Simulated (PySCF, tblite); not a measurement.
# C7H13BGe: geometry, infrared bands and NMR shifts

Wanted: the infrared bands and NMR shifts of C7H13BGe (`C=[CH][Ge@H]([CH3])[CH2]BC#CC`), by calculation.

Computed with tblite 0.8.0 and PySCF 2.14.0, with density-fitted response routines of our own, on a single molecule in the gas phase. Atoms count from 0, in the outputs and in this text.

## (1) Starting geometry

22 atoms, charge 0, multiplicity 1; geometry from: force field or distance geometry start.

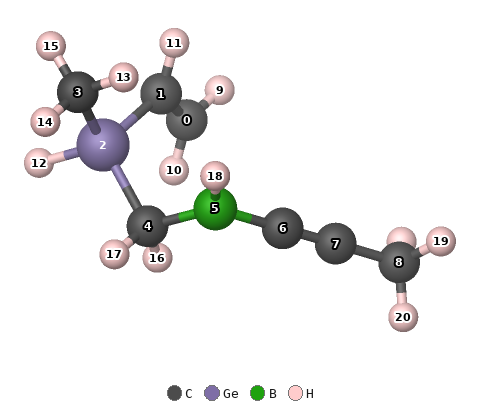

As it starts; carbon dark grey, germanium purple, boron green, hydrogen pink, atoms numbered.

## (2) Optimising the geometry with GFN2-xTB

Job settings and geometry (Å):

```
{"job": {"kind": "relax", "xc": "GFN2-xTB", "basis": "xTB"}, "charge": 0, "multiplicity": 1}
C     -1.337000     2.096000    -0.450800
C     -1.839500     1.068900     0.222400
Ge    -1.897000    -0.691600    -0.555300
C     -2.630300    -1.945200     0.720800
C     -0.119500    -1.239300    -1.090200
B      0.856600    -1.184500     0.149300
C      2.016600    -0.170600     0.185000
C      2.925000     0.628600     0.220400
C      4.018600     1.590300     0.249800
H     -1.308800     3.080400     0.012800
H     -0.984500     1.971300    -1.466400
H     -2.192700     1.199200     1.250100
H     -2.827300    -0.649500    -1.797700
H     -1.992200    -1.957400     1.637500
H     -2.645000    -2.959100     0.284400
H     -3.665700    -1.652400     1.011500
H      0.243300    -0.551600    -1.891800
H     -0.155300    -2.278300    -1.494600
H      0.652700    -1.862600     1.099800
H      4.528900     1.544300     1.238700
H      4.736200     1.365500    -0.552600
H      3.606700     2.617200     0.096300
```

On the command line:

```sh
$ OMP_NUM_THREADS=1 python probes_run.py task.json out
```

This one command runs all jobs of the session in turn.

Output:

```text
step      E/eV     max force
  0    -670.47680    1.613
  1    -670.58712    1.282
  2    -670.58940    3.111
  3    -670.64284    0.308
  4    -670.65242    0.294
  5    -670.66541    0.257
  6    -670.67224    0.235
  7    -670.67990    0.215
  8    -670.68605    0.204
  9    -670.68967    0.158
 10    -670.69154    0.092
 11    -670.69282    0.088
 12    -670.69402    0.112
 13    -670.69548    0.154
 14    -670.69727    0.145
 15    -670.69909    0.087
 16    -670.70054    0.091
 17    -670.70162    0.080
 18    -670.70260    0.083
 19    -670.70355    0.067
 20    -670.70448    0.067
 21    -670.70544    0.077
 22    -670.70645    0.095
 23    -670.70740    0.078
 24    -670.70816    0.065
 25    -670.70872    0.058
 26    -670.70925    0.061
 27    -670.70988    0.066
 28    -670.71052    0.066
 29    -670.71106    0.043
 30    -670.71149    0.051
 31    -670.71192    0.053
 32    -670.71239    0.059
 33    -670.71281    0.056
 34    -670.71311    0.047
 35    -670.71337    0.046
 36    -670.71371    0.054
 37    -670.71415    0.062
 38    -670.71462    0.053
 39    -670.71499    0.042
 40    -670.71528    0.037
 41    -670.71558    0.048
 42    -670.71594    0.052
 43    -670.71629    0.039
 44    -670.71655    0.034
 45    -670.71679    0.039
 46    -670.71708    0.049
 47    -670.71744    0.049
 48    -670.71775    0.039
 49    -670.71796    0.039
 50    -670.71810    0.035
 51    -670.71827    0.034
 52    -670.71849    0.035
 53    -670.71871    0.032
 54    -670.71887    0.028
 55    -670.71898    0.026
 56    -670.71912    0.031
 57    -670.71930    0.036
 58    -670.71950    0.030
 59    -670.71966    0.027
 60    -670.71978    0.028
 61    -670.71995    0.036
 62    -670.72019    0.051
 63    -670.72047    0.048
 64    -670.72067    0.029
 65    -670.72077    0.026
 66    -670.72087    0.025
 67    -670.72100    0.031
 68    -670.72118    0.026
 69    -670.72136    0.034
 70    -670.72155    0.040
 71    -670.72179    0.039
 72    -670.72217    0.055
 73    -670.72269    0.064
 74    -670.72327    0.064
 75    -670.72385    0.055
 76    -670.72451    0.066
 77    -670.72543    0.096
 78    -670.72665    0.112
 79    -670.72783    0.085
 80    -670.72872    0.058
 81    -670.72933    0.061
 82    -670.72987    0.087
 83    -670.73052    0.109
 84    -670.73127    0.084
 85    -670.73194    0.077
 86    -670.73235    0.059
 87    -670.73272    0.061
 88    -670.73410    0.066
 89    -670.73497    0.063
 90    -670.73547    0.060
 91    -670.73586    0.050
 92    -670.73633    0.064
 93    -670.73725    0.090
 94    -670.73811    0.108
 95    -670.73932    0.105
 96    -670.74076    0.081
 97    -670.74199    0.080
 98    -670.74361    0.090
 99    -670.74381    0.166
100    -670.74552    0.100
101    -670.74615    0.103
102    -670.74723    0.088
103    -670.74769    0.055
104    -670.74832    0.062
105    -670.74897    0.149
106    -670.74957    0.065
107    -670.75005    0.051
108    -670.75033    0.082
109    -670.75066    0.065
110    -670.75093    0.039
111    -670.75113    0.029
112    -670.75141    0.042
113    -670.75173    0.062
114    -670.75197    0.044
115    -670.75215    0.028
116    -670.75231    0.030
117    -670.75248    0.032
118    -670.75267    0.036
119    -670.75287    0.032
120    -670.75309    0.031
121    -670.75336    0.038
122    -670.75365    0.039
123    -670.75390    0.033
124    -670.75407    0.022
125    -670.75418    0.022
126    -670.75431    0.028
127    -670.75447    0.037
128    -670.75465    0.036
129    -670.75484    0.034
130    -670.75503    0.032
131    -670.75526    0.037
132    -670.75553    0.041
133    -670.75582    0.035
134    -670.75610    0.036
135    -670.75637    0.042
136    -670.75675    0.055
137    -670.75723    0.054
138    -670.75791    0.047
139    -670.75821    0.045
140    -670.75865    0.051
141    -670.75901    0.066
142    -670.75926    0.051
143    -670.75950    0.031
144    -670.75964    0.029
145    -670.75980    0.029
146    -670.75996    0.032
147    -670.76010    0.033
148    -670.76021    0.018
149    -670.76031    0.024
150    -670.76044    0.033
151    -670.76061    0.033
152    -670.76077    0.025
153    -670.76092    0.036
154    -670.76113    0.043
155    -670.76148    0.057
156    -670.76194    0.071
157    -670.76243    0.060
158    -670.76284    0.058
159    -670.76313    0.057
160    -670.76343    0.049
161    -670.76374    0.046
162    -670.76425    0.062
163    -670.76457    0.079
164    -670.76537    0.086
165    -670.76608    0.091
166    -670.76681    0.091
167    -670.76720    0.067
168    -670.76731    0.069
169    -670.76767    0.032
170    -670.76785    0.039
171    -670.76818    0.035
172    -670.76834    0.036
173    -670.76852    0.028
174    -670.76863    0.032
175    -670.76872    0.026
176    -670.76882    0.022
177    -670.76896    0.017
178    -670.76907    0.021
179    -670.76915    0.019
180    -670.76920    0.017
181    -670.76926    0.017
182    -670.76933    0.018
183    -670.76940    0.026
184    -670.76947    0.028
185    -670.76954    0.027
186    -670.76966    0.026
187    -670.76983    0.028
188    -670.77007    0.033
189    -670.77033    0.037
190    -670.77057    0.033
191    -670.77075    0.026
192    -670.77090    0.026
193    -670.77102    0.055
194    -670.77110    0.042
195    -670.77125    0.030
196    -670.77140    0.044
197    -670.77152    0.038
198    -670.77168    0.046
199    -670.77183    0.032
200    -670.77198    0.056
201    -670.77210    0.030
202    -670.77214    0.048
203    -670.77229    0.025
204    -670.77239    0.021
205    -670.77252    0.018
206    -670.77259    0.019
207    -670.77269    0.021
208    -670.77278    0.035
209    -670.77284    0.048
210    -670.77291    0.020
211    -670.77299    0.030
212    -670.77307    0.038
213    -670.77317    0.039
214    -670.77326    0.027
215    -670.77336    0.016
216    -670.77341    0.019
217    -670.77352    0.016
218    -670.77360    0.024
219    -670.77366    0.017
220    -670.77371    0.023
221    -670.77377    0.017
222    -670.77384    0.018
223    -670.77388    0.013
224    -670.77391    0.012
225    -670.77393    0.011
226    -670.77395    0.014
227    -670.77399    0.021
228    -670.77404    0.031
229    -670.77410    0.032
230    -670.77417    0.033
231    -670.77424    0.027
232    -670.77432    0.025
233    -670.77440    0.019
234    -670.77446    0.020
235    -670.77451    0.019
236    -670.77456    0.014
237    -670.77459    0.010
```

Run time: 7.4 s. Hardware: 1 thread of Intel Xeon at 2.50GHz, shared host; peak memory 0.19 GiB.

The steps of the relaxation: (not every step is listed)

| step | energy from step 0 (eV) | largest force (eV/Å) |
| --- | --- | --- |
| 0 | 0.0000 | 1.6131 |
| 1 | -0.1103 | 1.2823 |
| 2 | -0.1126 | 3.1110 |
| 3 | -0.1660 | 0.3078 |
| 4 | -0.1756 | 0.2936 |
| 5 | -0.1886 | 0.2567 |
| 6 | -0.1954 | 0.2353 |
| 7 | -0.2031 | 0.2150 |
| 8 | -0.2092 | 0.2039 |
| 30 | -0.2347 | 0.0513 |
| 52 | -0.2417 | 0.0348 |
| 74 | -0.2465 | 0.0639 |
| 96 | -0.2640 | 0.0813 |
| 118 | -0.2759 | 0.0360 |
| 140 | -0.2818 | 0.0512 |
| 162 | -0.2874 | 0.0619 |
| 184 | -0.2927 | 0.0277 |
| 206 | -0.2958 | 0.0188 |
| 228 | -0.2972 | 0.0307 |
| 232 | -0.2975 | 0.0248 |
| 233 | -0.2976 | 0.0189 |
| 234 | -0.2977 | 0.0201 |
| 235 | -0.2977 | 0.0191 |
| 236 | -0.2978 | 0.0137 |
| 237 | -0.2978 | 0.0095 |

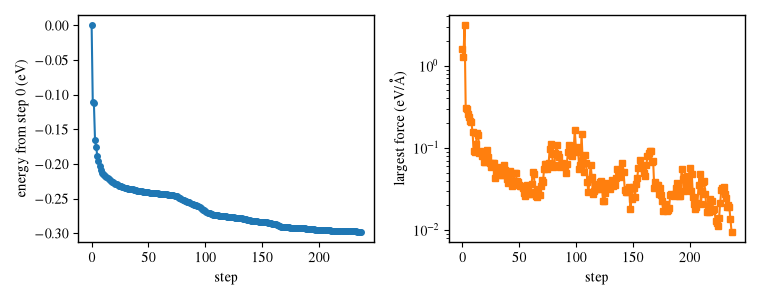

Energy and largest force along the relaxation.

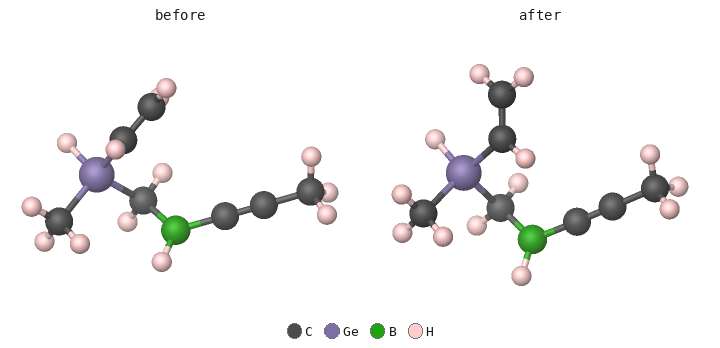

Before and after, at one scale.

Distances of close pairs at the start and the end, largest changes first:

| bond | before (Å) | after (Å) | change (Å) |
| --- | --- | --- | --- |
| Ge2–C4 | 1.935 | 2.006 | +0.071 |
| Ge2–C3 | 1.933 | 1.981 | +0.048 |
| B5–C6 | 1.541 | 1.501 | -0.040 |
| C1–Ge2 | 1.925 | 1.960 | +0.035 |
| C3–H13 | 1.117 | 1.087 | -0.030 |
| C3–H15 | 1.115 | 1.086 | -0.028 |
| C4–H16 | 1.117 | 1.090 | -0.027 |
| C8–H21 | 1.117 | 1.091 | -0.026 |

The final coordinates are the input of the step that follows.

## (3) Harmonic vibrations with GFN2-xTB

Job settings and geometry (Å):

```
{"job": {"kind": "ir", "xc": "GFN2-xTB", "basis": "xTB"}, "charge": 0, "multiplicity": 1}
C     -1.651884     2.301701    -0.515384
C     -1.178634     1.185552     0.011511
Ge    -1.612894    -0.620690    -0.614171
C     -2.545098    -1.641048     0.805081
C      0.038024    -1.592969    -1.209807
B      1.033492    -1.626582    -0.012984
C      1.970087    -0.471232     0.187867
C      2.704805     0.477105     0.335193
C      3.580351     1.613678     0.511643
H     -1.388227     3.280971    -0.142899
H     -2.333643     2.280784    -1.351612
H     -0.490879     1.242581     0.846683
H     -2.542680    -0.487839    -1.818805
H     -1.916673    -1.709983     1.689225
H     -2.772677    -2.649742     0.471315
H     -3.475668    -1.155493     1.085241
H      0.414409    -1.045952    -2.073843
H     -0.288917    -2.578490    -1.540881
H      1.024258    -2.507700     0.764219
H      4.006308     1.620158     1.515655
H      4.391176     1.566189    -0.216081
H      3.024552     2.538385     0.352074
```

Output:

```text
mode    cm-1     km/mol
  1      22.6      0.36
  2      26.8      0.12
  3      37.2      0.08
  4      50.6      0.06
  5      95.4      0.93
  6     106.6      0.91
  7     121.7      0.18
  8     141.8      0.91
  9     151.0      1.09
 10     164.9      1.98
 11     212.6      1.56
 12     280.1      4.22
 13     289.7      0.98
 14     355.6      0.14
 15     414.3      0.62
 16     490.1     16.00
 17     508.5     21.20
 18     548.3     40.99
 19     579.0     64.86
 20     612.4     98.83
 21     646.8     71.43
 22     688.5     28.25
 23     717.6    150.96
 24     767.8    117.39
 25     806.7    169.04
 26     811.4     59.66
 27     910.6     20.77
 28     931.9     16.36
 29     993.6      9.25
 30    1007.0     14.91
 31    1024.0     37.36
 32    1027.4     10.59
 33    1037.0     31.93
 34    1050.6     58.93
 35    1074.7    152.81
 36    1249.1      2.69
 37    1259.3    112.03
 38    1319.6      3.14
 39    1385.2      1.54
 40    1404.2      2.03
 41    1443.5      0.50
 42    1452.9      5.52
 43    1454.8      5.89
 44    1461.3      0.34
 45    1462.7      0.16
 46    1660.1     10.55
 47    1824.8    509.72
 48    2311.2    218.17
 49    2591.5    173.07
 50    2966.3     54.57
 51    2972.4     25.64
 52    2992.0     28.18
 53    2993.2     21.36
 54    3001.8     31.11
 55    3016.2      9.58
 56    3018.4     26.23
 57    3020.8     52.17
 58    3022.4     26.93
 59    3058.9     45.05
 60    3084.9     43.21
```

It took 3.8 s on 1 thread of Intel Xeon at 2.50GHz, shared host; peak memory 0.19 GiB.

Which atoms move in the most intense modes:

| cm⁻¹ | km/mol | atoms |
| --- | --- | --- |
| 718 | 151.0 | H18 40 %, B5 34 % |
| 768 | 117.4 | H14 30 %, H15 28 %, C3 13 % |
| 807 | 169.0 | H13 29 %, H12 19 %, H14 16 %, C3 14 % |
| 1075 | 152.8 | H18 28 %, H16 15 %, C6 12 %, C8 11 % |
| 1259 | 112.0 | B5 41 %, C6 14 %, C7 13 % |
| 1825 | 509.7 | H12 98 % |
| 2311 | 218.2 | C7 52 %, C6 47 % |
| 2592 | 173.1 | H18 92 % |

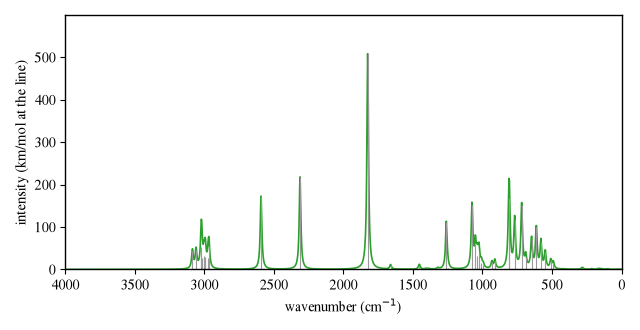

The infrared spectrum from these modes, unscaled. Lines are broadened to a width of 14 cm⁻¹ (Lorentzian).

[end of part 1 of 2]
